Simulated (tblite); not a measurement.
Frequency calculation, with input and output: C₂F₃ (charge +1)

The run: frequency calculation of C₂F₃, charge +1, SMILES FC(F)=C=[F+]. Method and program: GFN2-xTB harmonic vibrations, gas phase (tblite 0.8.0).

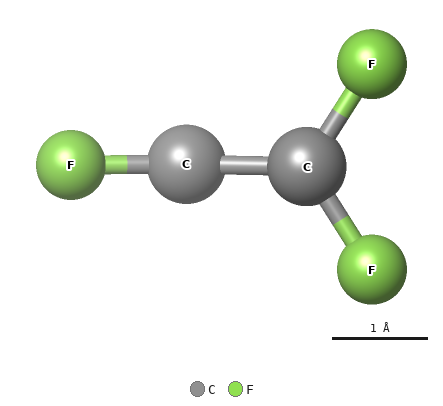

Figure 1. The structure (ball-and-stick view, seen at a tilt).

Key numbers:

| quantity | value |
| --- | --- |
| outcome | converged |
| total energy | −483.3970 eV |
| zero-point energy | 10.1250 kcal/mol |
| hardware | 1 CPU thread, shared host |
| peak memory | 0.33 GiB |

The input:
```
{"job": {"kind": "ir", "xc": "GFN2-xTB", "basis": "xTB"}, "charge": 1, "multiplicity": 1}
C     -0.539656     0.151732    -0.426139
F     -1.681150    -0.206029    -0.675955
C      0.753314    -0.025495    -0.131718
F      1.659872     0.024841    -1.038911
F      1.184196     0.067606     1.073846
```

The first line tells a small driver script what to run in tblite; the rest is the geometry in Å.

Command:
```bash
OMP_NUM_THREADS=1 python <driver script> task.json out
```

Log:
```
mode    cm-1     km/mol
  1      99.5      4.18
  2     217.3     12.54
  3     428.0     11.06
  4     496.9     44.43
  5     529.0      2.42
  6     834.7      3.91
  7    1274.7    363.36
  8    1283.3    186.92
  9    1919.1     71.67
ZPE 42.364  H(298)-E 57.732  G(298)-E -32.231 kJ/mol  S 301.74 J/(mol K)
```

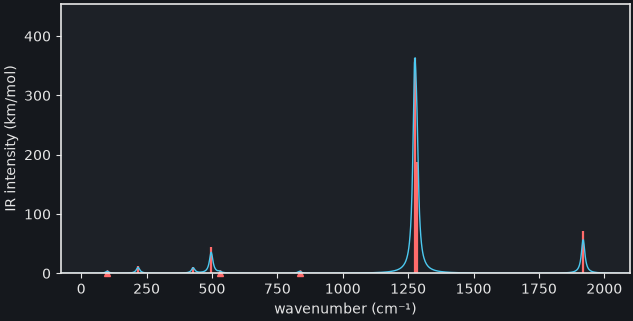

Figure 2. Harmonic infrared spectrum, unscaled: sticks (degenerate modes added up, dark ones marked on the axis) with a Lorentzian envelope of 16 cm⁻¹ full width, scaled to the tallest stick. 9 modes from 100 to 1919 cm⁻¹, none imaginary. The strongest line is at 1275 cm⁻¹ (363 km/mol). All modes, in cm⁻¹ (km/mol): 100 (4.2), 217 (12.5), 428 (11.1), 497 (44), 529 (2.4), 835 (3.9), 1275 (363), 1283 (187), 1919 (72).

The GFN2-xTB harmonic vibrations run behind this (5 atoms in its input) took 0.07 s on one thread of Arm Neoverse V2. The machine was shared with other jobs, which can slow a run.
